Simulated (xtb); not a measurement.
**CH3NOSnZn at GFN0-xTB**

Aim: the vertical singlet–triplet gap of CH3NOSnZn at GFN0-xTB, from 2 runs. 

The results are computed with xtb 6.7.1.

19 further runs of the same task are left out: 19 set aside as unsound or not needed.

**1. The system as given**

CH3NOSnZn: 8 atoms, total charge 0, spin state singlet. The shape comes from GFN2-xTB, which is rough for such elements, and wasn't checked as a minimum.

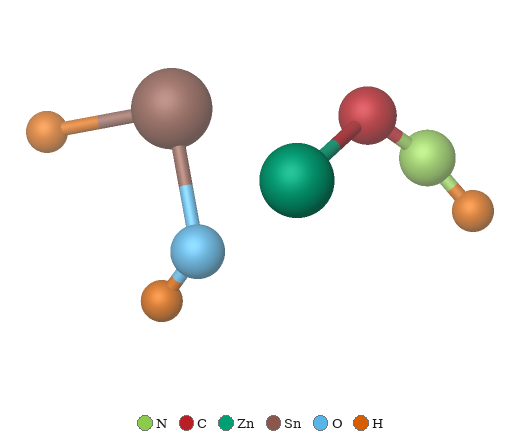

Viewed from a chosen angle; nitrogen green, carbon red, zinc teal, tin brown, oxygen blue, hydrogen orange.

**2. Energy and gradient at GFN0-xTB**

Contents of xcontrol:

```
$chrg 0
$spin 0
$end
```

Contents of mol.coord:

```
$coord
     -2.403523760650      2.617213990823      2.681596959889  n
     -0.458749914014      1.539144133985      2.815351774990  c
      2.713079797125      2.565794542972     -0.037492166313  zn
      1.592793458663     -2.811326658345      0.575988522786  sn
      0.658928602396     -0.529463465598     -2.593554619743  o
     -3.528893462387      3.980273444516      2.008684384171  h
      1.416784367416     -6.128929842738     -1.327740472423  h
      0.009562014191     -1.232687248355     -4.122834383357  h
$end
```

Command:

```
$ xtb mol.coord --gfn 0 -I xcontrol --grad > out.txt
```

What it wrote:

```text
* xtb version 6.7.1
[...]
          :  # basis functions                  32          :
[...]
          :  # electrons                        24          :
[...]
 Zeroth order Hamiltonian       ...        0 min,  0.000 sec ( 12.604%)
[...]
         ::                     SUMMARY                     ::
         :::::::::::::::::::::::::::::::::::::::::::::::::::::
         :: total energy             -13.112583498790 Eh    ::
         :: gradient norm              0.078732765306 Eh/a0 ::
         :: HOMO-LUMO gap              1.994174692615 eV    ::
         ::.................................................::
         :: H0 energy                -13.087490340908 Eh    ::
         :: repulsion energy           0.118161193583 Eh    ::
         :: electrostat energy        -0.131204598455 Eh    ::
         :: -> Gsolv                   0.000000000000 Eh    ::
         ::    -> Gsasa                0.000000000000 Eh    ::
         ::    -> Gshift               0.000000000000 Eh    ::
         :: dispersion energy         -0.002195349676 Eh    ::
         :: short-range corr.         -0.009854403334 Eh    ::
         :: add. restraining           0.000000000000 Eh    ::
         :: total charge               0.000000000000 e     ::
         :::::::::::::::::::::::::::::::::::::::::::::::::::::
[...]
        12        2.0000           -0.3788321             -10.3085 (HOMO)
        13                         -0.3055476              -8.3144 (LUMO)
[...]
     #   Z          covCN         q      C6AA      α(0)
     1   7 n        1.772    -0.953    52.734    10.792
     2   6 c        1.796     0.388    23.191     7.774
     3  30 zn       1.571    -0.177   122.154    21.694
     4  50 sn       2.350     0.496   407.886    41.142
     5   8 o        1.794    -0.467    21.979     6.344
     6   1 h        0.861     0.467     0.375     0.959
     7   1 h        0.622    -0.032     4.291     3.358
     8   1 h        0.806     0.279     0.787     1.394
[...]
          | TOTAL ENERGY              -13.112583498790 Eh   |
          | GRADIENT NORM               0.078732765306 Eh/α |
          | HOMO-LUMO GAP               1.994174692615 eV   |
           -------------------------------------------------
[...]
```

Standard error:

```text
normal termination of xtb
```

It took 0.034 s on 1 thread of Intel Xeon Platinum 8375C at 2.90GHz (Ice Lake), shared host.

**3. The triplet at the same level**

Contents of mol.xyz:

```xyz
8

N     -1.271890     1.384970     1.419040
C     -0.242760     0.814480     1.489820
Zn     1.435700     1.357760    -0.019840
Sn     0.842870    -1.487690     0.304800
O      0.348690    -0.280180    -1.372450
H     -1.867410     2.106270     1.062950
H      0.749730    -3.243290    -0.702610
H      0.005060    -0.652310    -2.181710
```

Command:

```
$ xtb mol.xyz --grad --gfn 0 --uhf 2 -P 1 > xtb.out
```

What it wrote (excerpt; [...] marks lines left out):

```text
* xtb version 6.7.1
[...]
          :  # basis functions                  32          :
[...]
          :  # electrons                        24          :
[...]
 Zeroth order Hamiltonian       ...        0 min,  0.000 sec ( 10.422%)
[...]
         ::                     SUMMARY                     ::
         :::::::::::::::::::::::::::::::::::::::::::::::::::::
         :: total energy             -13.039298927370 Eh    ::
         :: gradient norm              0.051507396936 Eh/a0 ::
         :: HOMO-LUMO gap              0.901312792482 eV    ::
         ::.................................................::
         :: H0 energy                -13.014205769491 Eh    ::
         :: repulsion energy           0.118161193585 Eh    ::
         :: electrostat energy        -0.131204598455 Eh    ::
         :: -> Gsolv                   0.000000000000 Eh    ::
         ::    -> Gsasa                0.000000000000 Eh    ::
         ::    -> Gshift               0.000000000000 Eh    ::
         :: dispersion energy         -0.002195349676 Eh    ::
         :: short-range corr.         -0.009854403333 Eh    ::
         :: add. restraining           0.000000000000 Eh    ::
         :: total charge               0.000000000000 e     ::
         :::::::::::::::::::::::::::::::::::::::::::::::::::::
[...]
        13        1.0000           -0.3055476              -8.3144 (HOMO)
        14                         -0.2724249              -7.4131 (LUMO)
[...]
          | TOTAL ENERGY              -13.039298927370 Eh   |
          | GRADIENT NORM               0.051507396936 Eh/α |
          | HOMO-LUMO GAP               0.901312792482 eV   |
           -------------------------------------------------
[...]
```

Standard error:

```text
normal termination of xtb
```

Run time: 0.042 s. Hardware: 1 thread of Intel Xeon Platinum 8375C at 2.90GHz (Ice Lake), shared host.

**4. What came out**

Level: GFN0-xTB.

```
                                        quantity         value
                           singlet: total energy  -13.11258 Eh
                          singlet: dipole moment        7.22 D
                            singlet: HOMO energy     -10.31 eV
                            singlet: LUMO energy      -8.31 eV
                          singlet: HOMO–LUMO gap       1.99 eV
                      singlet: dispersion energy  -5.76 kJ/mol
               singlet: largest force on an atom    2.470 eV/Å
         singlet: mean polarisability (D4 model)    93.5 bohr³
                           triplet: total energy  -13.03930 Eh
                          triplet: dipole moment       13.80 D
            triplet: HOMO energy (partly filled)      -8.31 eV
                            triplet: LUMO energy      -7.41 eV
                      triplet: dispersion energy  -5.76 kJ/mol
               triplet: largest force on an atom    1.324 eV/Å
         triplet: mean polarisability (D4 model)    93.5 bohr³
vertical energy of the triplet above the singlet      1.994 eV
```

In words: The method runs without spin polarisation, so open shells lack the exchange term that lowers high spin: such gaps come out too high and can have the wrong sign. The largest force (singlet) is 2.47 eV/Å: the shape isn't a stationary point for this species at this level. At this shape the triplet lies 1.99 eV (192 kJ/mol) above the singlet.
